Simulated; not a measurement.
# The potential across 1T-SnSSe under 1T-MgCl₂

1T-SnSSe under 1T-MgCl₂ between vacuum on both sides (PBE-D3(BJ), 12 × 12 k-points in the plane). The curve is the electrostatic potential energy of an electron, averaged over planes parallel to the surface; zero is the valence edge.

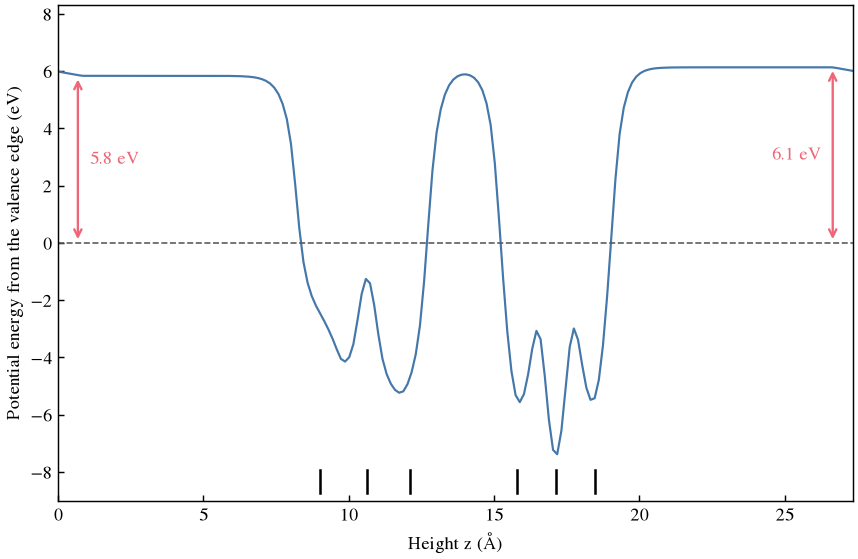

Away from the layers the potential is flat, and its height above the valence edge is the ionisation energy: 6.1 eV on the upper face and 5.8 eV on the lower one. The difference of 0.3 eV is the step that the slab's dipole makes between its two sides. The ticks at the foot mark the six atomic layers, 9.5 Å from the first to the last. Near the atoms the curve depends on how their cores are smoothed; only its flat parts count here. PBE puts the valence edge too high as a rule, so measured ionisation energies tend to be larger. Both sheets share one cell in the plane, so at least one of them is strained.

Unless a measurement is named, the values are calculated.

The run (SCF, bands and DOS, PBE-D3(BJ), MgSnSeSCl2, 6 atoms, k-mesh 12×12×1, cutoff 420 eV) took 30 s on 2 threads of Arm Neoverse V1, shared host.
